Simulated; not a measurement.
# AlClFH4N: what the fields show

| atom | x (Å) | y (Å) | z (Å) |
| --- | --- | --- | --- |
| Al | -0.0593 | 0.0228 | 0.0063 |
| H | -0.0195 | -0.5340 | 1.5017 |
| Cl | 1.7502 | 0.1520 | -1.0976 |
| N | -1.5699 | -0.0324 | -0.9148 |
| H | -2.4734 | -0.3134 | -0.5475 |
| H | -1.6448 | 0.1403 | -1.9125 |
| F | 0.0404 | 1.8914 | 0.9308 |
| H | 0.1384 | 1.5715 | 1.8105 |

Computed with an electronic-structure code, RKS r2SCAN-D4/def2-SVP.

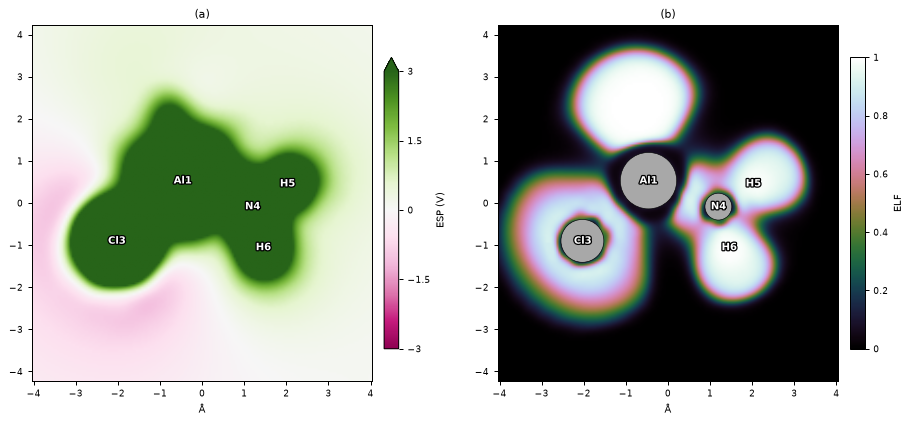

Figure 1. (a) electrostatic potential; (b) electron localisation function on the plane of atoms Cl3, Al1 and N4. Grey discs cover the atomic cores in the ELF map.

Interpret the plot.

Answer. Atoms in the plane: Al, Cl, N and H.
Al–N (1.77 Å): the ELF peaks at about 0.90 in the valence shell of N, 0.7 Å from its nucleus, and is about 0.60 at the midpoint.
Al–Cl (2.12 Å): the ELF peaks at about 0.90 in the valence shell of Cl, 0.8 Å from its nucleus, and is about 0.80 at the midpoint.
N–H (1.01 Å): the ELF climbs to about 1 towards the hydrogen, as it does in any bond to H (an ordinary covalent bond to hydrogen).
The ELF also peaks beside Cl3, away from the bonds: lone-pair regions.
In this plane, outside the dense part of the molecule, the potential is most negative (−1.0 V) near Cl3.

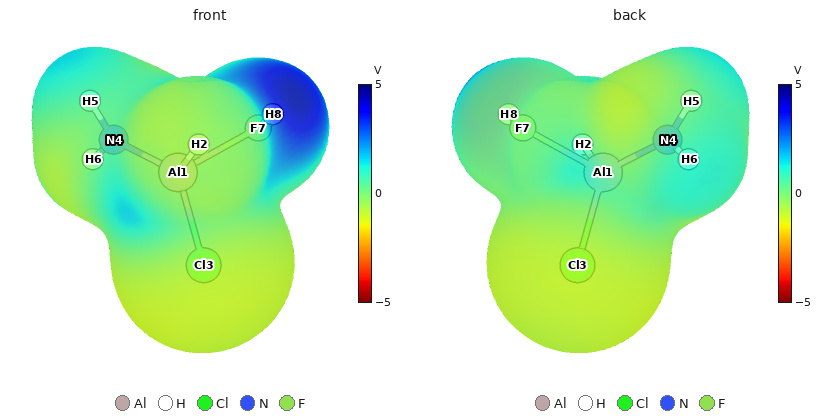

Figure 2. The electrostatic potential painted on the density surface at 0.002 e/bohr³, seen from the front and from behind; red is negative and blue positive.

Where is the surface potential most negative and most positive?

Answer. The most negative region (about −1.0 V) lies over Cl3, the most positive (about +4.3 V) over H8.

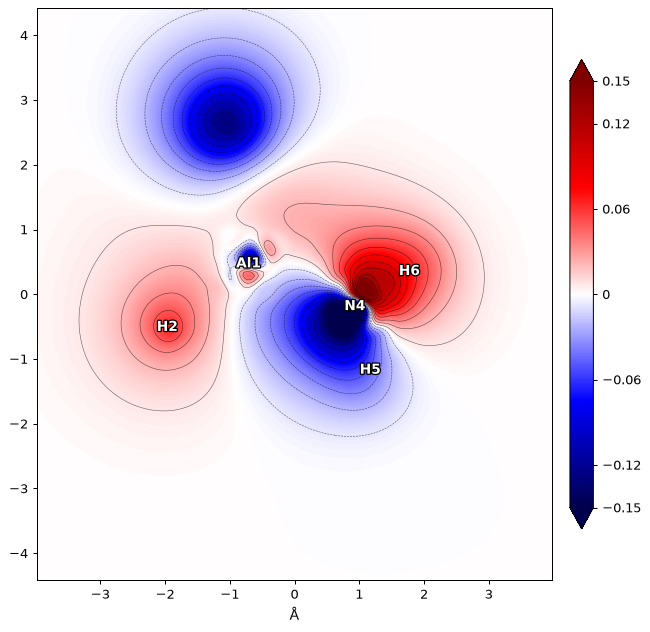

Figure 3. The HOMO on the plane of atoms H2, Al1 and N4 (values in Å⁻³ᐟ²; the overall sign is arbitrary).

Describe this orbital and give its energy.

Answer. Its weight (Hirshfeld) is mainly on N4 (about 75 %); largely a lone pair of N4. Its energy is −5.89 eV.

Run time: the r2SCAN-D4/def2-SVP relaxation behind this (8 atoms in its input) took 52 s on 2 threads of Arm Neoverse V1, with a peak memory of 0.16 GiB. Launch command: `dft run input.yaml --threads 2 --pin off --max-ram 3072MiB --backend cpu --events-out ev --progress --plain --runs-dir out`. The host was shared, and the program was a development build.
